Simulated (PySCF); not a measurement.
**C$_{4}$H$_{13}$N$_{3}$OSi: density, localisation and related maps**

Input

```
{"job": {"kind": "nmr", "xc": "PBE0", "basis": "pcSseg-1"}, "charge": 0, "multiplicity": 1}
C     -1.029575     2.750696     0.290037
N     -0.266244     1.775858     0.443574
Si    -0.296164     0.187274    -0.251381
O     -1.187158     0.154450    -1.621463
N     -1.008989    -0.958067     0.844176
C     -2.393860    -0.881261     1.259550
N      1.354033    -0.162742    -0.569313
C      1.753524    -1.148309    -1.537578
C      2.374673     0.102601     0.410650
H     -1.863649     2.785749    -0.416427
H     -0.870035     3.646736     0.887138
H     -1.396538    -0.690866    -2.009557
H     -0.422886    -1.263695     1.606551
H     -2.733800    -1.861920     1.599213
H     -2.996045    -0.575988     0.406618
H     -2.554919    -0.156268     2.065283
H      2.693921    -0.845021    -2.007743
H      1.905453    -2.135771    -1.080983
H      0.993793    -1.234181    -2.309384
H      2.599580    -0.785797     1.015921
H      3.296211     0.414855    -0.089363
H      2.038262     0.901051     1.063630
```

Launched as:

```sh
OMP_NUM_THREADS=1 python probes_run.py task.json out
```

Geometry: GFN2-xTB.

Level of theory: PBE0/pcSseg-1, SCF density, gas phase, non-relativistic in PySCF 2.14.0.

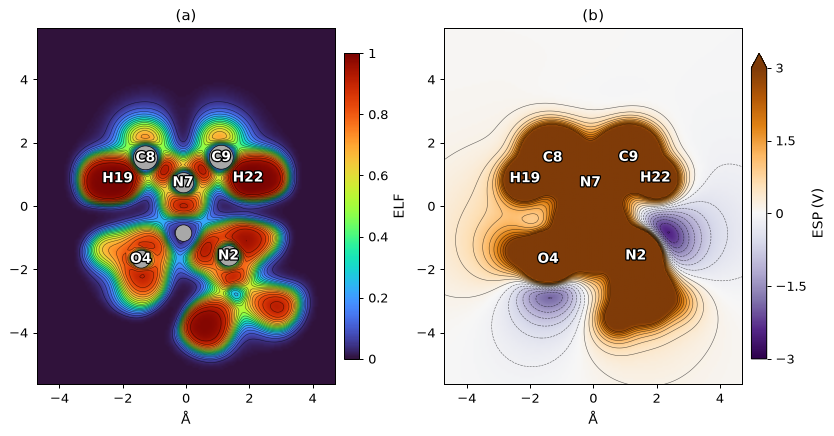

Figure 1. (a) electron localisation function; (b) molecular electrostatic potential on the plane of atoms N7, C9 and H22. Grey discs cover the atomic cores in the ELF map.

**What does the map show?**

- The section cuts through N, O, C and H sites.
- C–N (1.44 Å): the ELF peaks at about 0.90 between the atoms; a covalent bond.
- C–H (1.08 Å): the ELF climbs to about 1 towards the hydrogen, as it does in any bond to H; a covalent bond by its length.
- The ELF also peaks beside O4 and N2, away from the bonds: lone-pair regions.
- In this plane, outside the dense part of the molecule, the potential is most negative (−2.4 V) near N2.

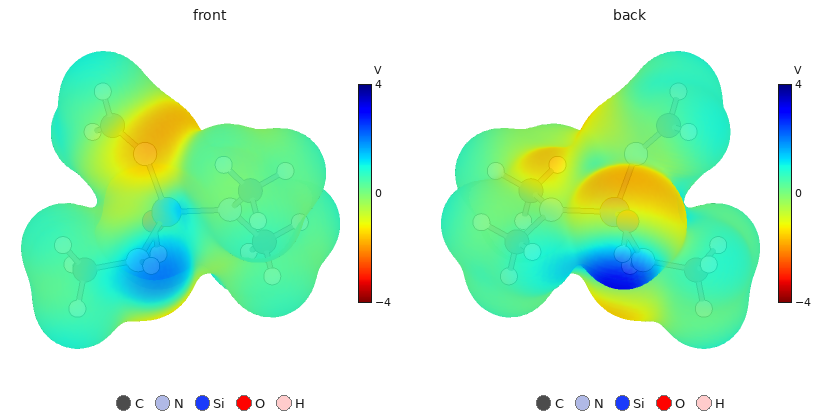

Figure 2. The molecular electrostatic potential painted on the density surface at 0.004 e/bohr³, seen from the front and from behind; the colour scale runs from red (negative) to blue (positive).

**Describe the electrostatic potential map.**

The most negative region (about −1.8 V) lies over N2 and O4, the most positive (about +3.0 V) over H12.

Timing: the PBE0/pcSseg-1 NMR shielding run behind this (22 atoms in its input) took 1.8 min on one thread of Arm Neoverse N1, with a peak memory of 1 GiB. The host was shared with other jobs, which can slow a run.
